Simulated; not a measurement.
**Geometry relaxation, with input and output: Ta16Si7 (part 1 of 3)**

System: Ta16Si7 (23 atoms in the cell).
Method: DFT PBE, scalar-relativistic, plane waves, PAW, no spin polarisation.

The structure was built on a prototype by a generator; it need not be a known phase. It belongs to a series of runs on one base structure; here: 1 of 8 Si atoms taken out at random, relaxed further on a centred mesh. Figures and captions count atoms from 1; the log counts them from 0 in places.

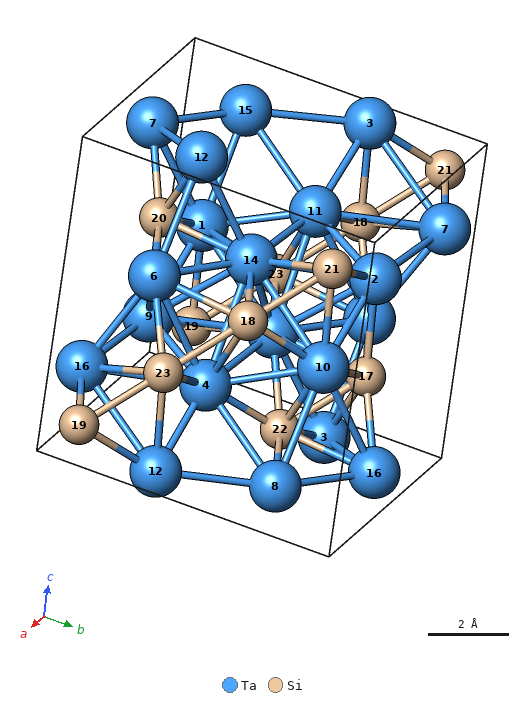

The structure as given in the input (ball-and-stick view of the cell of the calculation, seen slightly off an axis; atoms are numbered from 1 in the order of the input). Near neighbours in the crystal (not all of them lie inside the picture): Ta has 3 Si at 2.58 to 2.71 Å and 11 Ta at 2.80 to 3.36 Å; Ta has 4 Si at 2.62 to 2.65 Å and 11 Ta at 2.80 to 3.34 Å; Si has 2 Si at 2.54 to 2.58 Å and 8 Ta at 2.62 to 2.71 Å; Si has 1 Si at 2.58 Å and 8 Ta at 2.58 to 2.64 Å.

## The input
```yaml
crystal:
  lattice:
    - [-0.0002481593, 6.138012517, -5.0866574031]
    - [-6.1376602913, 0.0004323436, 5.0868818164]
    - [6.1375976011, -0.0001266651, 5.0868054336]
  atoms:
    - { symbol: Ta, position: [0.1696980743, 0.1668240025, 0.5125219028] }
    - { symbol: Ta, position: [0.6577914723, 0.9103141984, 0.7476561677] }
    - { symbol: Ta, position: [0.1619018654, 0.6602925764, 0.0020571507] }
    - { symbol: Ta, position: [0.6539495451, 0.4075401066, 0.2375462227] }
    - { symbol: Ta, position: [0.3412505445, 0.5022334824, 0.33960978] }
    - { symbol: Ta, position: [0.836964003, 0.2476522322, 0.5893128809] }
    - { symbol: Ta, position: [0.3448347939, 0.0120402517, 0.841989332] }
    - { symbol: Ta, position: [0.8296348591, 0.7380625389, 0.0831581772] }
    - { symbol: Ta, position: [0.3410627045, 0.0894047028, 0.2517271789] }
    - { symbol: Ta, position: [0.836879708, 0.839605125, 0.4976720513] }
    - { symbol: Ta, position: [0.3451049128, 0.5830599199, 0.7530475539] }
    - { symbol: Ta, position: [0.8291570723, 0.3423275258, 0.9965680482] }
    - { symbol: Ta, position: [0.1619374789, 0.7518699833, 0.4100982373] }
    - { symbol: Ta, position: [0.6540131476, 0.4966925177, 0.666670921] }
    - { symbol: Ta, position: [0.1691379168, 0.2529450765, 0.9077142916] }
    - { symbol: Ta, position: [0.6575684721, 0.9978405917, 0.1602615509] }
    - { symbol: Si, position: [0.4994212358, 0.874944389, 0.3748248647] }
    - { symbol: Si, position: [0.999444151, 0.6248461974, 0.6248253286] }
    - { symbol: Si, position: [0.9994421895, 0.1250429569, 0.1250157707] }
    - { symbol: Si, position: [0.499406806, 0.1285293995, 0.6284266203] }
    - { symbol: Si, position: [0.9993569148, 0.8747844388, 0.8746745957] }
    - { symbol: Si, position: [0.4994000819, 0.621076588, 0.1210205563] }
    - { symbol: Si, position: [0.999492902, 0.3748288627, 0.3748309079] }
  symmetry: { detect: false }
basis:
  ecutwfc: 420
kpoints:
  mp_grid: { grid: [4, 3, 3] }
hamiltonian:
  xc: pbe
scf:
  occupations: { method: gaussian, width: 0.1 }
  lower_state_search: "off"
output:
  forces: true
  stress: true
  eigenvalues: true
relax:
  adjacent_minimum: "off"
  f_tol: 0.04
  max_steps: 25
  cell: { stress_tol: 0.3 }
```

Hardware: 4 threads of Intel Xeon @ 2.50GHz (Skylake/Cascade Lake), 32 GiB of memory available, shared host.

Launched with:
```bash
dft run input.yaml --threads 4 --pin off --max-ram 9216MiB --backend cpu --events-out ev --progress --plain --runs-dir out
```

## What the program printed
```
Engine: dft, x86_64-unknown-linux-gnu
Pseudopotentials: kind: paw
Pseudopotential: Ta, paw, valence charge 13, recommended cutoff 420 eV (normal), Ta.paw
Pseudopotential: Si, paw, valence charge 4, recommended cutoff 420 eV (normal), Si.paw
Functional definition: PBE
  parameter kappa = 0.804
  parameter beta = 0.06672455060314922
  exchange = pbe_x(kappa = kappa, mu = beta*pi^2/3)
  correlation = pbe_c(beta = beta)
Crystal: 23 atoms, lattice volume = 383.281 Å³
Basis set: ecut = 420 eV, 7485 PW (Γ), exchange–correlation on 108×108×108 points (8 copies of the dense FFT grid, shifted against one another)
Bands: 142, of which v1, the nominal top of the filled ones, is band 118 counted from 1 (117 counted from 0)
Symmetry: 1 space group operations
k-points: 19 of 36 (time reversal used)
Non-local potential: Ta, projectors of the file, l = 0: 3, l = 1: 2, l = 2: 2, l = 3: 1
Non-local potential: Si, projectors of the file, l = 0: 2, l = 1: 2, l = 2: 2
PAW form: soft (Blöchl's): semilocal exchange-correlation on the pseudo side does not see the compensation charge
PAW one-centre angular grid: Ta, 590 points (default); XC on 64 Gauss nodes
PAW one-centre angular grid: Si, 110 points (default); XC on 64 Gauss nodes
Initial density: superposition of atomic densities (neutral atoms: chi_scale 0, normalization atom), corrected by the library's trained network
Initial wavefunctions: pseudopotential atomic-orbital guess
Functional: x = pbe(κ = 0.804, μ = 0.2195149727645171), c = pbe(β = 0.06672455060314922)
SCF iter   1: F=—  HF=-163376.919630 eV  |F-HF|=—  |Δ(HF+E_count)|=         —  Δρ=4.51e-3  dr2=1.79e-1  ethr=1.77e-3  ⟨swp⟩=6.6  Hψ=11117  notcnv=0
preconditioner: auto → Kerker (q_TF=auto, 2.516 Å⁻¹)  [metal: Δε(μ)=0.035 eV  Ē_g=5.177 eV  σ=0.100 eV  W_gap=0.19  n_scr=104 (ndim 8)  ℏωp=19.7 eV  f_vac=0.000  D(μ)=16.82/eV (n_scr^D=144)]
SCF iter   2: F=—  HF=-163376.902997 eV  |F-HF|=—  |Δ(HF+E_count)|=   1.66e-2  Δρ=2.65e-3  dr2=5.09e-2  ethr=7.57e-5  ⟨swp⟩=1.7  Hψ=3214  notcnv=0
SCF iter   3: F=—  HF=-163376.894004 eV  |F-HF|=—  |Δ(HF+E_count)|=   8.99e-3  Δρ=6.31e-4  dr2=6.41e-3  ethr=2.16e-5  ⟨swp⟩=2.0  Hψ=3335  notcnv=0
SCF iter   4: F=—  HF=-163376.893291 eV  |F-HF|=—  |Δ(HF+E_count)|=   7.13e-4  Δρ=2.38e-4  dr2=2.88e-4  ethr=2.72e-6  ⟨swp⟩=2.0  Hψ=3060  notcnv=0
SCF iter   5: F=—  HF=-163376.893238 eV  |F-HF|=—  |Δ(HF+E_count)|=   5.27e-5  Δρ=6.02e-5  dr2=3.93e-5  ethr=1.22e-7  ⟨swp⟩=2.0  Hψ=3493  notcnv=0
SCF iter   6: F=—  HF=-163376.893028 eV  |F-HF|=—  |Δ(HF+E_count)|=   2.10e-4  Δρ=2.59e-5  dr2=4.06e-6  ethr=1.66e-8  ⟨swp⟩=2.0  Hψ=3179  notcnv=0
SCF iter   7: F=—  HF=-163376.893028 eV  |F-HF|=—  |Δ(HF+E_count)|=   1.21e-7  Δρ=1.27e-5  dr2=1.95e-6  ethr=1.72e-9  ⟨swp⟩=2.0  Hψ=3407  notcnv=0
SCF iter   8: F=—  HF=-163376.893028 eV  |F-HF|=—  |Δ(HF+E_count)|=   1.43e-7  Δρ=3.85e-6  dr2=1.01e-7  ethr=8.27e-10  ⟨swp⟩=2.0  Hψ=3109  notcnv=0
SCF iter   9: F=-163376.893028 eV  HF=-163376.893028 eV  |F-HF|=3.23e-9  |Δ(HF+E_count)|=   1.54e-9  Δρ=8.41e-7  dr2=5.50e-9  ethr=4.24e-11  ⟨swp⟩=11.1  Hψ=10442  notcnv=0
SCF 1 converged in 9 iterations: F = -163376.893028 eV  dr2 = 5.50e-9
  greatest PAW one-centre occupation: 0.999 electrons in one spin orbital (limit 2), on the Ta atom at site 5 (counted from 0), in its partial waves of l = 0
relax step   1: F+E_penalty+E_count = -163376.89302762 eV  Δ(F+E_penalty+E_count) = +0.000e0 eV  max|allowed force component| = 1.642e-1 eV/Å  Δτ_max = 0.0000 Å  P = -0.146 GPa  Ω = 383.281 Å³  (9 SCF iters, dr2 threshold 1.00e-7 eV, accepted)
Crystal: 23 atoms, lattice volume = 383.638 Å³
Basis set: ecut = 420 eV, 7553 PW (Γ), exchange–correlation on 108×108×108 points (8 copies of the dense FFT grid, shifted against one another)
Initial density: handed on by an earlier stage of this run
Initial wavefunctions: those handed on with the density
iter 1 solved again at ethr=6.61e-5 eV; its pass at ethr=3.10e-3 eV (dr2=1.56e-1 eV) is discarded
SCF iter   1: F=—  HF=-163376.904680 eV  |F-HF|=—  |Δ(HF+E_count)|=         —  Δρ=4.82e-3  dr2=1.59e-1  ethr=6.61e-5  ⟨swp⟩=1.1  Hψ=12882  notcnv=0
preconditioner: auto → Kerker (q_TF=auto, 2.516 Å⁻¹)  [metal: Δε(μ)=0.042 eV  Ē_g=5.179 eV  σ=0.100 eV  W_gap=0.23  n_scr=104 (ndim 8)  ℏωp=19.7 eV  f_vac=0.000  D(μ)=15.50/eV (n_scr^D=142)]
SCF iter   2: F=—  HF=-163376.881798 eV  |F-HF|=—  |Δ(HF+E_count)|=   2.29e-2  Δρ=2.61e-3  dr2=3.95e-2  ethr=6.61e-5  ⟨swp⟩=1.1  Hψ=2699  notcnv=0
SCF iter   3: F=—  HF=-163376.872438 eV  |F-HF|=—  |Δ(HF+E_count)|=   9.36e-3  Δρ=6.37e-4  dr2=4.84e-3  ethr=1.68e-5  ⟨swp⟩=2.0  Hψ=3289  notcnv=0
SCF iter   4: F=—  HF=-163376.871705 eV  |F-HF|=—  |Δ(HF+E_count)|=   7.34e-4  Δρ=1.58e-4  dr2=1.07e-4  ethr=2.05e-6  ⟨swp⟩=2.0  Hψ=3418  notcnv=0
SCF iter   5: F=—  HF=-163376.871488 eV  |F-HF|=—  |Δ(HF+E_count)|=   2.17e-4  Δρ=3.86e-5  dr2=1.35e-5  ethr=4.54e-8  ⟨swp⟩=2.0  Hψ=3763  notcnv=0
SCF iter   6: F=-163376.871485 eV  HF=-163376.871486 eV  |F-HF|=1.15e-6  |Δ(HF+E_count)|=   1.58e-6  Δρ=1.30e-5  dr2=1.53e-6  ethr=9.75e-10  ⟨swp⟩=9.3  Hψ=11815  notcnv=0
SCF 2 converged in 6 iterations: F = -163376.871485 eV  dr2 = 1.53e-6
  greatest PAW one-centre occupation: 0.999 electrons in one spin orbital (limit 2), on the Ta atom at site 12 (counted from 0), in its partial waves of l = 0
relax step   2: F+E_penalty+E_count = -163376.87148497 eV  Δ(F+E_penalty+E_count) = +2.154e-2 eV  max|allowed force component| = 2.642e-1 eV/Å  Δτ_max = 0.0330 Å  P = -0.162 GPa  Ω = 383.638 Å³  energy of the carried Pulay correction = -1.188e-4 eV  (6 SCF iters, dr2 threshold 2.30e-6 eV, rejected (line search))
Crystal: 23 atoms, lattice volume = 382.991 Å³
Basis set: ecut = 420 eV, 7525 PW (Γ), exchange–correlation on 108×108×108 points (8 copies of the dense FFT grid, shifted against one another)
iter 1 solved again at ethr=3.10e-5 eV; its pass at ethr=3.10e-3 eV (dr2=7.31e-2 eV) is discarded
SCF iter   1: F=—  HF=-163376.942258 eV  |F-HF|=—  |Δ(HF+E_count)|=         —  Δρ=3.21e-3  dr2=7.46e-2  ethr=3.10e-5  ⟨swp⟩=1.1  Hψ=12527  notcnv=0
preconditioner: auto → Kerker (q_TF=auto, 2.517 Å⁻¹)  [metal: Δε(μ)=0.010 eV  Ē_g=5.170 eV  σ=0.100 eV  W_gap=0.06  n_scr=104 (ndim 8)  ℏωp=19.7 eV  f_vac=0.000  D(μ)=16.48/eV (n_scr^D=144)]
SCF iter   2: F=—  HF=-163376.931983 eV  |F-HF|=—  |Δ(HF+E_count)|=   1.03e-2  Δρ=1.71e-3  dr2=1.60e-2  ethr=3.10e-5  ⟨swp⟩=1.1  Hψ=2699  notcnv=0
SCF iter   3: F=—  HF=-163376.928168 eV  |F-HF|=—  |Δ(HF+E_count)|=   3.82e-3  Δρ=4.70e-4  dr2=2.39e-3  ethr=6.77e-6  ⟨swp⟩=2.0  Hψ=3234  notcnv=0
SCF iter   4: F=—  HF=-163376.927782 eV  |F-HF|=—  |Δ(HF+E_count)|=   3.86e-4  Δρ=1.11e-4  dr2=5.23e-5  ethr=1.01e-6  ⟨swp⟩=2.0  Hψ=3405  notcnv=0
SCF iter   5: F=—  HF=-163376.927754 eV  |F-HF|=—  |Δ(HF+E_count)|=   2.76e-5  Δρ=2.79e-5  dr2=7.39e-6  ethr=2.22e-8  ⟨swp⟩=2.0  Hψ=3759  notcnv=0
SCF iter   6: F=—  HF=-163376.927570 eV  |F-HF|=—  |Δ(HF+E_count)|=   1.84e-4  Δρ=9.88e-6  dr2=8.44e-7  ethr=3.13e-9  ⟨swp⟩=2.0  Hψ=3370  notcnv=0
SCF iter   7: F=—  HF=-163376.927570 eV  |F-HF|=—  |Δ(HF+E_count)|=   9.14e-8  Δρ=3.05e-6  dr2=7.10e-8  ethr=3.58e-10  ⟨swp⟩=2.0  Hψ=3641  notcnv=0
SCF iter   8: F=-163376.927570 eV  HF=-163376.927570 eV  |F-HF|=4.13e-9  |Δ(HF+E_count)|=   1.07e-8  Δρ=9.31e-7  dr2=7.52e-9  ethr=3.51e-12  ⟨swp⟩=8.1  Hψ=10975  notcnv=0
SCF 3 converged in 8 iterations: F = -163376.927570 eV  dr2 = 7.52e-9
relax step   3: F+E_penalty+E_count = -163376.92756977 eV  Δ(F+E_penalty+E_count) = -3.454e-2 eV  max|allowed force component| = 3.784e-2 eV/Å  Δτ_max = 0.0141 Å  P = +0.015 GPa  Ω = 382.991 Å³  energy of the carried Pulay correction = +9.684e-5 eV  (8 SCF iters, accepted)
Crystal: 23 atoms, lattice volume = 383.076 Å³
iter 1 solved again at ethr=1.25e-6 eV; its pass at ethr=3.10e-3 eV (dr2=2.96e-3 eV) is discarded
SCF iter   1: F=—  HF=-163376.930937 eV  |F-HF|=—  |Δ(HF+E_count)|=         —  Δρ=8.04e-4  dr2=3.31e-3  ethr=1.25e-6  ⟨swp⟩=3.0  Hψ=12036  notcnv=0
preconditioner: auto → Kerker (q_TF=auto, 2.517 Å⁻¹)  [metal: Δε(μ)=0.020 eV  Ē_g=5.174 eV  σ=0.100 eV  W_gap=0.11  n_scr=104 (ndim 8)  ℏωp=19.7 eV  f_vac=0.000  D(μ)=15.89/eV (n_scr^D=144)]
SCF iter   2: F=—  HF=-163376.930502 eV  |F-HF|=—  |Δ(HF+E_count)|=   4.35e-4  Δρ=4.59e-4  dr2=1.08e-3  ethr=1.25e-6  ⟨swp⟩=1.0  Hψ=2698  notcnv=0
SCF iter   3: F=—  HF=-163376.930277 eV  |F-HF|=—  |Δ(HF+E_count)|=   2.25e-4  Δρ=8.39e-5  dr2=7.70e-5  ethr=4.59e-7  ⟨swp⟩=2.0  Hψ=3499  notcnv=0
SCF iter   4: F=—  HF=-163376.930047 eV  |F-HF|=—  |Δ(HF+E_count)|=   2.30e-4  Δρ=2.86e-5  dr2=3.96e-6  ethr=3.26e-8  ⟨swp⟩=2.0  Hψ=3492  notcnv=0
SCF iter   5: F=—  HF=-163376.930046 eV  |F-HF|=—  |Δ(HF+E_count)|=   7.88e-7  Δρ=8.08e-6  dr2=4.25e-7  ethr=1.68e-9  ⟨swp⟩=2.0  Hψ=3764  notcnv=0
SCF iter   6: F=-163376.930046 eV  HF=-163376.930046 eV  |F-HF|=3.81e-8  |Δ(HF+E_count)|=   6.31e-8  Δρ=2.28e-6  dr2=4.70e-8  ethr=1.02e-10  ⟨swp⟩=7.1  Hψ=10717  notcnv=0
SCF 4 converged in 6 iterations: F = -163376.930046 eV  dr2 = 4.70e-8
relax step   4: F+E_penalty+E_count = -163376.93004574 eV  Δ(F+E_penalty+E_count) = -2.476e-3 eV  max|allowed force component| = 3.894e-2 eV/Å  Δτ_max = 0.0099 Å  P = -0.020 GPa  Ω = 383.076 Å³  energy of the carried Pulay correction = +6.859e-5 eV  (6 SCF iters, dr2 threshold 2.40e-7 eV, accepted)
Initial wavefunctions: pseudopotential atomic-orbital guess (no wavefunctions were taken with the density)
iter 1 solved again at ethr=3.56e-7 eV; its pass at ethr=3.10e-3 eV (dr2=8.40e-4 eV) is discarded
SCF iter   1: F=—  HF=-163376.930169 eV  |F-HF|=—  |Δ(HF+E_count)|=         —  Δρ=1.11e-4  dr2=1.10e-6  ethr=3.56e-7  ⟨swp⟩=3.5  Hψ=17773  notcnv=0
preconditioner: auto → Kerker (q_TF=auto, 2.517 Å⁻¹)  [metal: Δε(μ)=0.026 eV  Ē_g=5.173 eV  σ=0.100 eV  W_gap=0.15  n_scr=104 (ndim 8)  ℏωp=19.7 eV  f_vac=0.000  D(μ)=15.90/eV (n_scr^D=144)]
SCF iter   2: F=—  HF=-163376.930039 eV  |F-HF|=—  |Δ(HF+E_count)|=   1.30e-4  Δρ=5.61e-5  dr2=2.77e-7  ethr=4.66e-10  ⟨swp⟩=3.0  Hψ=5445  notcnv=0
SCF iter   3: F=-163376.930062 eV  HF=-163376.930062 eV  |F-HF|=3.58e-9  |Δ(HF+E_count)|=   2.29e-5  Δρ=1.40e-6  dr2=6.34e-9  ethr=3.51e-12  ⟨swp⟩=7.8  Hψ=11091  notcnv=0
SCF 5 converged in 3 iterations: F = -163376.930062 eV  dr2 = 6.34e-9
relax step   5: F+E_penalty+E_count = -163376.93006176 eV  Δ(F+E_penalty+E_count) = -1.602e-5 eV  max|allowed force component| = 3.889e-2 eV/Å  Δτ_max = 0.0000 Å  P = -0.021 GPa  Ω = 383.076 Å³  stress off target by 1.42e-1 GPa  SCF on the basis re-selected at this cell (its energy is not comparable with the rows above)  (3 SCF iters)
```

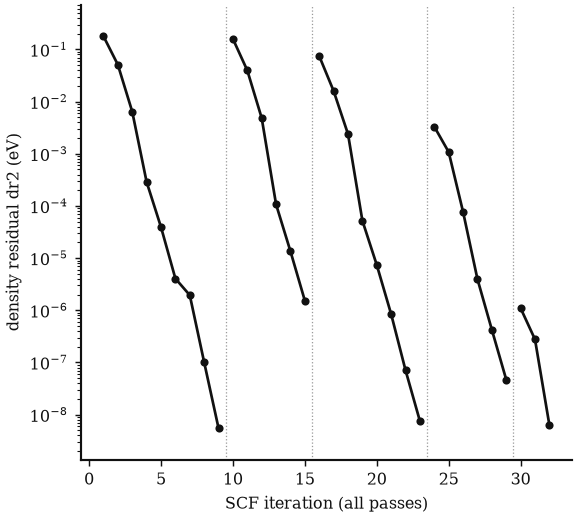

Convergence of the self-consistent field: density residual dr2 against the SCF iteration. The dotted lines part the SCF passes of the relaxation: geometry steps, rejected trials and re-solves on a re-selected basis. The 5 passes take 3 to 9 iterations each, 32 in all.

The PBE cell relaxation behind this (23 atoms in its input) took 2.9 min on 4 threads of Intel Xeon Platinum 8259CL (Skylake/Cascade Lake). The machine was shared with other jobs. The program was a development build.
